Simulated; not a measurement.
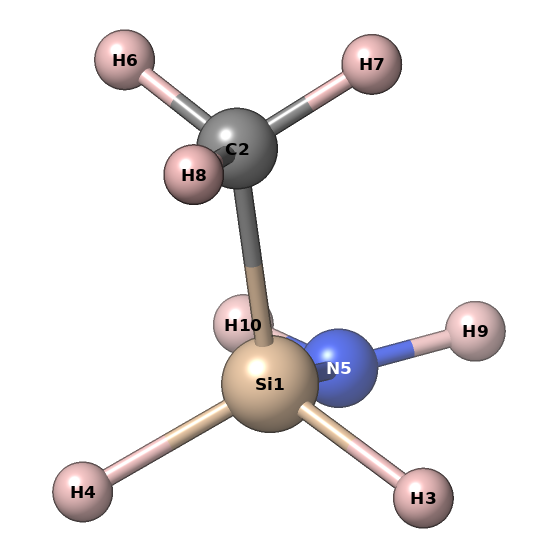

N5 lies behind Si1. The molecule seen a little off the Si1–N5 bond, Si1 in front. Atoms fade into the background with distance from the viewer. Computed geometry: PBE0-D4/def2-TZVP optimisation.

### What is the torsion angle C2–Si1–N5–H9? The sign is positive where the front bond must turn clockwise to cover the back bond.

74°, synclinal (gauche).

Timing: the PBE0-D4/def2-TZVP relaxation behind this (10 atoms in its input) took 3.6 s on 4 threads of Arm Neoverse V1. The host was shared, and the program was a development build.
